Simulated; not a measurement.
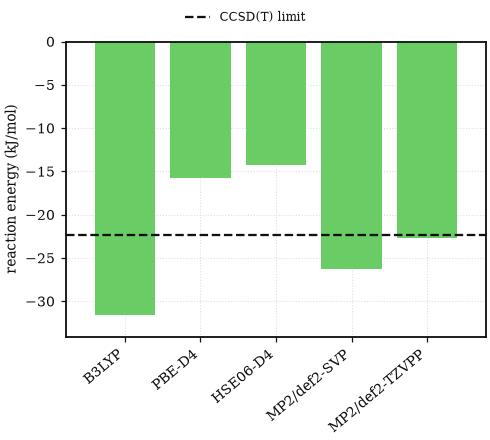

Electronic reaction energy of SiHBr ([SiH]Br) [singlet] + HF (F) → SiHF (F[SiH]) [singlet] + HBr (Br) (SMILES in brackets) at several levels (functionals in def2-TZVPP unless a basis is named), isolated molecules at PBE0-D4 triple-zeta geometries, minima by their frequencies, no zero-point or thermal terms. The line is frozen-core CCSD(T) at the basis limit (MP2 extrapolated from triple and quadruple zeta, plus CCSD(T) less MP2 in a smaller set). No dispersion term is added to B3LYP. The distance of MP2/def2-SVP and MP2/def2-TZVPP to the limit includes basis error. The limit lies 5.1 kJ/mol from CCSD(T)/def2-TZVPP, so the line itself is uncertain by a part of that.

What range do the values span, the line included?

Answer. From −31.6 kJ/mol (B3LYP) to −14.2 kJ/mol (HSE06-D4).

Give the values.

Answer.
```
         level  kJ/mol  less CCSD(T) limit
         B3LYP   −31.6                −9.2
        PBE-D4   −15.7                 6.6
      HSE06-D4   −14.2                 8.2
  MP2/def2-SVP   −26.3                −3.9
MP2/def2-TZVPP   −22.7                −0.3
 CCSD(T) limit   −22.4                 0.0
```

Known limits of this run: no scalar relativity up to krypton; outer-core shells are correlated without core-valence functions, which makes the correlated values less sure.
